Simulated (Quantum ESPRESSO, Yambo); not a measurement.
# MoSeS (2H monolayer (Janus)): G0W0 with Yambo, start to end, part 3 of 3

Wanted: ground state, empty states, screening and self-energy for MoSeS (2H monolayer (Janus)).

Quantum ESPRESSO 7.5 and Yambo 5.3.0; PBE and many-body steps on it, plane waves. Known limits of the many-body steps: not at the basis limit.

So far. Step 3 (Bands along the symmetry lines): The gap is 1.472 eV, as in the run before at this level. Step 4 (Empty states on the mesh, 6×6×1 mesh, 202 bands): On this mesh the gap is 1.472 eV.

## (6) Screening and self-energy, 6×6×1 mesh, 202 bands, screening to 108.8 eV

Now the one-shot GW correction: screening in the RPA, then the self-energy of the levels asked for.

This step: G0W0 on PBE with spin-orbit coupling, plane waves, norm-conserving pseudopotentials.

The input, gw3.in:

```
HF_and_locXC
gw0
dyson
ppa
em1d
rim_cut
rim_w
RandQpts= 3000000
RandGvec= 100 RL
CUTGeo= "slab z"
RandGvecW= 9 RL
EXXRLvcs= 104 Ry
VXCRLvcs= 416 Ry
Chimod= "HARTREE"
% BndsRnXp
 1 | 202 |
%
NGsBlkXp= 8 Ry
% LongDrXp
 1 | 1 | 0 |
%
% GbndRnge
 1 | 202 |
%
DysSolver= "n"
ExtendOut
PPAPntXp= 27.21138 eV
% QPkrange
 7 | 7 | 41 | 48 |
 1 | 1 | 41 | 48 |
%
```

On the command line:

```
$ OMP_NUM_THREADS=1 mpirun -n 4 yambo -F gw3.in -J gw3 -C gw3 > gw3.log
```

Log:

```text
 Yambo, version 5.3.0

 [02] CORE Variables Setup
 =========================

  [... cell, symmetries and grids as in the set-up ...]

  [02.05] Energies & Occupations
  ==============================

  [X] === General ===
  [X] Electronic Temperature                        :  0.000000  0.000000 [eV K]
  [X] Bosonic    Temperature                        :  0.000000  0.000000 [eV K]
  [X] Finite Temperature mode                       : no
  [X] El. density                                   :  0.30025E+24 [cm-3]
  [X] Fermi Level                                   :  1.234255 [eV]

  [X] === Gaps and Widths ===
  [X] Conduction Band Min                           :  1.471805 [eV]
  [X] Valence Band Max                              :  0.000000 [eV]
  [X] Filled Bands                                  :   44
  [X] Empty Bands                                   :   45  202
  [X] Direct Gap                                    :  1.471805 [eV]
  [X] Direct Gap localized at k                     :   7
  [X] Indirect Gap                                  :  1.471805 [eV]
  [X] Indirect Gap between kpts                     :   7   7
  [X] Last valence band width                       :  0.950795 [eV]
  [X] 1st conduction band width                     :  1.188949 [eV]

 [03] Transferred momenta grid and indexing
 ==========================================

 IBZ Q-points                                      :   7
 BZ  Q-points                                      :   36

 K/Q-points units:
 rlu = crystal or reduced units; cc = cartesian coordinates; iku = interal k-units

 Q [1]          [rlu]:  0.000000  0.000000  0.000000
 Q [2]          [rlu]:  0.10586E-16  0.16667       0.0000
 Q [3]          [rlu]:  0.21172E-16  0.33333       0.0000
 Q [4]          [rlu]: -0.31758E-16 -0.50000       0.0000
 Q [5]          [rlu]:  0.166667  0.166667  0.000000
 Q [6]          [rlu]:  0.166667  0.333333  0.000000
 Q [7]          [rlu]:  0.333333  0.333333  0.000000

 [04] Coloumb potential Random Integration (RIM)
 ===============================================

 Performing RIM of v_slab

  [04.01] RIM initialization
  ==========================

  * Diagonal components only detected *

  8 x (sBL volume)        :  0.055738 [a.u.]
  sBZ random points       :  3000000
  Points outside the sBZ  :  24001124
  RL volume               :  0.250822 [a.u.]
  Integrated volume       :  0.250811 [a.u.]

  [04.02] RIM integrals
  =====================

  Gamma point sphere radius             :  0.046200 [a.u.]
  Points outside the sphere             :  2398760
  [Int_sBZ(q=0) 1/q^2]*(Vol_sBZ)^(-1/3) =:  7.607759
                                 should be <:  7.795600

  Summary of Coulomb integrals for non-metallic bands |Q|[au] RIM/Bare

  Q [1] 0.100000E-4 0.975904 * Q [2] 0.196760 1.061153
  Q [5] 0.340798 1.039458 * Q [3] 0.393519 1.032010
  Q [6] 0.520577 1.019573 * Q [4] 0.590279 1.015583
  Q [7] 0.681596 1.011505
  Non-periodic chartesian directions : none
  Optical renormalization            :  30.23562 [au]
  Polarizability dimension           : length

 [05] Coloumb potential CutOffslab
 =================================

 Cut directionsZ
 Slab Cutoff:Z
 Symmetry test passed : yes

 [06] Dipoles
 ============

  [06.01] Setup: observables and procedures
  =========================================

  [WARNING] [x,Vnl] slows the Dipoles computation. To neglect it rename the ns.kb_pp file

 [07] Dynamic Dielectric Matrix (PPA)
 ====================================

 [WR./gw3//ndb.pp]---------------------------------------------------------------
  Brillouin Zone Q/K grids (IBZ/BZ)                :    7   36    7   36
  RL vectors                                       :  21345 [WF]
  Coulomb cutoff potential                         : slab z
  Electronic Temperature                           :  0.000000 [K]
  Bosonic    Temperature                           :  0.000000 [K]
  PPA    diel. fun.  energies                      : Perdew, Burke & Ernzerhof(X)+Perdew, Burke & Ernzerhof(C)
  wavefunctions                                    : Perdew, Burke & Ernzerhof(X)+Perdew, Burke & Ernzerhof(C)
  Global Gauge                                     : length
  X matrix size                                    :   393
  X band range                                     :    1  202
  X e/h energy range                               : -1.000000 -1.000000 [eV]
  X Time ordering                                  : R
  X Hxc Kernel                                     : HARTREE
  X Drude frequency                                :  0.000000  0.000000
  X poles                                          :  100.0000 [o/o]
  RL vectors in the sum                            :  21345
  [r,Vnl] included                                 : yes
  Field direction                                  :  0.707107E-5  0.707107E-5   0.00000
  BZ energy Double Grid                            : no
  BZ energy DbGd points                            : 0
  BZ Q point size factor                           : -1.000000
  X Optical Averaged directions                    : none

 [08] Local Exchange-Correlation + Non-Local Fock
 ================================================

 [VXC] Plane waves :  141473
 [EXS] Plane waves :  17607

 QP @ state[ 1 ] K range:  1  1
 QP @ state[ 1 ] b range:   41   48
 QP @ state[ 2 ] K range:   7   7
 QP @ state[ 2 ] b range:   41   48

 [xc] Functional : Perdew, Burke & Ernzerhof(X)+Perdew, Burke & Ernzerhof(C)
 [xc] LIBXC used to calculate xc functional
  PP Number of Atomic Species                      :  3
  NLCC RL compoments                               :  141473
  PP Number of Atomic Species                      :  3
  NLCC RL compoments                               :  141473

 [xc] E_xc :  -35.40523 [Ha]
      E_xc :  -70.81046 [Ry]

  Local XC kind (lXC) : Perdew, Burke & Ernzerhof(X)+Perdew, Burke & Ernzerhof(C)
  Non-Local XC kind (nlXC) : Hartree-Fock

  Corrections @ K [1] :  [eV]
 <41|nlXC|41> = -17.94624  0.60790E-17 <41|lXC|41> = -16.62604 -0.75111E-17
 <42|nlXC|42> = -17.94624 -0.10457E-17 <42|lXC|42> = -16.62605  0.16768E-16
 <43|nlXC|43> = -16.24091 -0.49479E-19 <43|lXC|43> = -15.26555  0.000000
 <44|nlXC|44> = -16.24091  0.27757E-17 <44|lXC|44> = -15.26555  0.47204E-16
 <45|nlXC|45> = -11.58358 -0.55922E-18 <45|lXC|45> = -15.92898 -0.12078E-16
 <46|nlXC|46> = -11.58358 -0.15301E-17 <46|lXC|46> = -15.92898  0.41488E-17
 <47|nlXC|47> = -11.25680  0.13097E-17 <47|lXC|47> = -15.67725 -0.20287E-16
 <48|nlXC|48> = -11.25679  0.27053E-17 <48|lXC|48> = -15.67725  0.37645E-16

  Corrections @ K [7] :  [eV]
 <41|nlXC|41> = -17.86129  0.52944E-18 <41|lXC|41> = -14.95483  0.47204E-16
 <42|nlXC|42> = -17.81967 -0.27849E-17 <42|lXC|42> = -14.92575  0.94408E-16
 <43|nlXC|43> = -16.97644 -0.90559E-17 <43|lXC|43> = -16.43966 -0.41304E-16
 <44|nlXC|44> = -16.60918  0.19997E-16 <44|lXC|44> = -16.28296 -0.47204E-16
 <45|nlXC|45> = -13.48921  0.31079E-17 <45|lXC|45> = -17.56162  0.000000
 <46|nlXC|46> = -13.37644 -0.10646E-17 <46|lXC|46> = -17.53724  0.18882E-15
 <47|nlXC|47> = -10.72547  0.89253E-18 <47|lXC|47> = -15.51957 -0.23602E-15
 <48|nlXC|48> = -10.76805 -0.10239E-17 <48|lXC|48> = -15.57185  0.18882E-15

  [08.01] Hartree-Fock occupations report
  =======================================

  [Hartree-Fock] === General ===
  [Hartree-Fock] Electronic Temperature             :  0.000000  0.000000 [eV K]
  [Hartree-Fock] Bosonic    Temperature             :  0.000000  0.000000 [eV K]
  [Hartree-Fock] Finite Temperature mode            : no
  [Hartree-Fock] El. density                        :  0.30025E+24 [cm-3]
  [Hartree-Fock] Fermi Level                        :  1.234255 [eV]

  [Hartree-Fock] === Gaps and Widths ===
  [Hartree-Fock] Conduction Band Min                :  1.645543 [eV]
  [Hartree-Fock] Valence Band Max                   : -0.308164 [eV]
  [Hartree-Fock] Filled Bands                       :   44
  [Hartree-Fock] Empty Bands                        :   45  202
  [Hartree-Fock] Direct Gap                         :  2.279145 [eV]
  [Hartree-Fock] Direct Gap localized at k          :   5
  [Hartree-Fock] Indirect Gap                       :  1.953707 [eV]
  [Hartree-Fock] Indirect Gap between kpts          :   2   5
  [Hartree-Fock] Last valence band width            :  0.740979 [eV]
  [Hartree-Fock] 1st conduction band width          :  5.360609 [eV]

 [09] Dyson equation: Newton solver
 ==================================

  [09.01] RIM-W interpolation
  ===========================

  [WARNING] RIM-W works only for 2D semiconductors with slab cutoff
  Found compatible q grid: 2D
  q_min[ 1 ]:  0.16667      0.54267E-11   0.0000     [rlu]
   0.166667  0.083333  0.000000 [iku]
  q_min[ 2 ]:  0.10586E-16  0.16667       0.0000     [rlu]
   0.17753E-10  0.16667       0.0000     [iku]
  G-vectors :   9
  G-vectors loaded:   63
  Number of interpolated frequencies:  2

  Evaluating coefficients q = 0
  Evaluating coefficients q = 0

  [09.02] RIM-W integrals
  =======================

  8 x (sBL volume)        :  0.055738 [a.u.]
  sBZ random points       :  3000000
  Points outside the sBZ  :  24001124
  RL volume               :  0.250822 [a.u.]
  Integrated volume       :  0.250811 [a.u.]

  [09.03] RIM integrals
  =====================

  Comparison between head Wc = W - v averages: < Wc > [au] RIM-W/RIM

   < -Wc [Q = 1] > 0.427088E-1 0.652119E-4 * < -Wc [Q = 2] > 0.005444 0.005236
   < -Wc [Q = 3] > 0.950167E-3 0.931350E-3 * < -Wc [Q = 4] > 0.320553E-3 0.317137E-3
   < -Wc [Q = 5] > 0.001384 0.001350 * < -Wc [Q = 6] > 0.453082E-3 0.447909E-3
   < -Wc [Q = 7] > 0.215982E-3 0.214517E-3

  Comparison between head Wc = W - v averages: < Wc > [au] RIM-W/RIM

   < -Wc [G = 1,G`=0] > 0.427088E-1 0.652119E-4 * < -Wc [G = 2,G`=0] >-0.002816 0.000000
   < -Wc [G = 3,G`=0] >-0.002816 0.000000 * < -Wc [G = 4,G`=0] > 0.220240E-4  0.00000
   < -Wc [G = 5,G`=0] > 0.220257E-4  0.00000 * < -Wc [G = 6,G`=0] > 0.175625E-3  0.00000
   < -Wc [G = 7,G`=0] > 0.175625E-3  0.00000 * < -Wc [G = 8,G`=0] >-0.337235E-4  0.00000
   < -Wc [G = 9,G`=0] >-0.337239E-4  0.00000

 [10] G0W0 (W PPA)
 =================

 [  GW  ] Bands range     :    1  202
 [GW/PPA] G damping       :  0.100000 [eV]

 QP @ state[ 1 ] K range:  1  1
 QP @ state[ 1 ] b range:   41   48
 QP @ state[ 2 ] K range:   7   7
 QP @ state[ 2 ] b range:   41   48

  Sc/G bands                                       :    1  202
  Sc/G damping                                     :  0.100000 ev
  Sc bands terminator                              : no
  Sx RL components                                 :  17607

  QP @ state[ 1 ] K range                          :  1  1
  QP @ state[ 1 ] b range                          :   41   48
  QP @ state[ 2 ] K range                          :   7   7
  QP @ state[ 2 ] b range                          :   41   48
  GF energies kind                                 : Perdew, Burke & Ernzerhof(X)+Perdew, Burke & Ernzerhof(C)
  GF WF`s kind                                     : Perdew, Burke & Ernzerhof(X)+Perdew, Burke & Ernzerhof(C)
  Xs energies kind                                 : Perdew, Burke & Ernzerhof(X)+Perdew, Burke & Ernzerhof(C)
  Xs WF`s kind                                     : Perdew, Burke & Ernzerhof(X)+Perdew, Burke & Ernzerhof(C)

 [14] Game Over & Game summary
```

Hardware: 4 MPI ranks of Arm Neoverse V1, shared host.

Numbers from this step:

```yaml
g0w0_gap_on_the_points_computed: 2.325 eV
starting_gap_on_the_mesh: 1.472 eV
k_of_the_valence_top: 0.3333, 0.3333, 0
k_of_the_conduction_bottom: 0.3333, 0.3333, 0
least_direct_g0w0_gap_on_the_computed_points: 2.325 eV
z_at_the_valence_top: 0.7378
z_at_the_conduction_bottom: 0.7317
```

The gap on the mesh goes from 1.47 eV to 2.32 eV, a correction of +0.85 eV.

Limits: finite bands, cutoff and mesh. v1 is the top filled band, c1 the lowest empty one. The levels before and after the correction (eV, zero at the valence-band top of each column):

|  | conduction bottom | valence top |
| --- | --- | --- |
| Kohn-Sham | 1.47 | 0.00 |
| G0W0 | 2.32 | 0.00 |

|  | level | energy (eV) |
| --- | --- | --- |
| Kohn-Sham | (0.333 0.333 0) v4 | -2.182 |
| Kohn-Sham | (0.333 0.333 0) v3 | -2.160 |
| Kohn-Sham | (0.333 0.333 0) v2 | -0.169 |
| Kohn-Sham | (0.333 0.333 0) v1 | 0.000 |
| Kohn-Sham | (0.333 0.333 0) c1 | 1.472 |
| Kohn-Sham | (0.333 0.333 0) c2 | 1.485 |
| Kohn-Sham | (0.333 0.333 0) c3 | 2.754 |
| Kohn-Sham | (0.333 0.333 0) c4 | 2.767 |
| G0W0 | (0.333 0.333 0) v4 | -2.655 |
| G0W0 | (0.333 0.333 0) v3 | -2.635 |
| G0W0 | (0.333 0.333 0) v2 | -0.165 |
| G0W0 | (0.333 0.333 0) v1 | 0.000 |
| G0W0 | (0.333 0.333 0) c1 | 2.325 |
| G0W0 | (0.333 0.333 0) c2 | 2.339 |
| G0W0 | (0.333 0.333 0) c3 | 3.524 |
| G0W0 | (0.333 0.333 0) c4 | 3.545 |

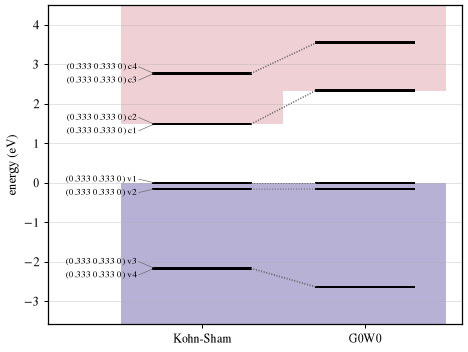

Levels before and after the correction. Shaded: valence and conduction bands.

## (7) Where the time went

Times are wall times on the hardware named with each run, good to a factor of about two.

| step | time | memory (GiB) |
| --- | --- | --- |
| ground state | 3.9 min | 2.1 |
| bands along the symmetry lines | 83 s | 1.2 |
| empty states on the mesh | 3.7 min | 2.8 |

## (8) What came out

* PBE gap: 1.47 eV, direct
* G0W0 gap on the mesh: 2.32 eV
* GW settings: 6×6×1 mesh, 202 bands, screening to 108.8 eV, Godby-Needs plasmon pole
* known limits: not at the basis limit

**Reading.** G0W0 moves the gap on the mesh from 1.47 eV to 2.32 eV (+0.85 eV), with Z of 0.74 and 0.73 at the edges. Only 2 of the mesh's irreducible points were corrected, so a valley elsewhere could overtake. The dearest step here is «screening and self-energy». Against experiment, by G0W0@PBE: the direct gap of 2.32 eV lies +0.57 eV from the measured 1.755 eV (exciton, 77 K, on SiO2/Si, 2021). An exciton line or allowed optical edge lies below the quasiparticle gap by the binding energy; a forbidden edge can push the onset above it. The computed sheet is free-standing; a substrate or cover screens it further and lowers both gap and binding, while the exciton line moves little. The calculation has static nuclei and no excitons; a measured gap holds zero-point and thermal motion, which mostly lowers it. Bands and cutoff are finite, so the gap is not at the basis limit. The miss can reach some tenths of an eV and take either sign; the mesh is an error of its own. In the G0W0 run levels were corrected at 2 k points alone, so a gap called «on the mesh» is the least over those, and an edge elsewhere would be missed.

[Paths, hosts, dates, memory and timing lines, banners, echoed tables and standing remarks are left out of the program output.]

[Logs are printed without paths, hosts, clocks, repeated set-up lines and the standing remarks that a program may print on its own settings, such as how far it seeks lower states.]

[Runs of the session that timed out or met a known fault of the program may be left out.]

[Hosts, paths, dates, database ids (printed as entryN), source tags and the programs' standing remarks are cut or masked in the printed files.]
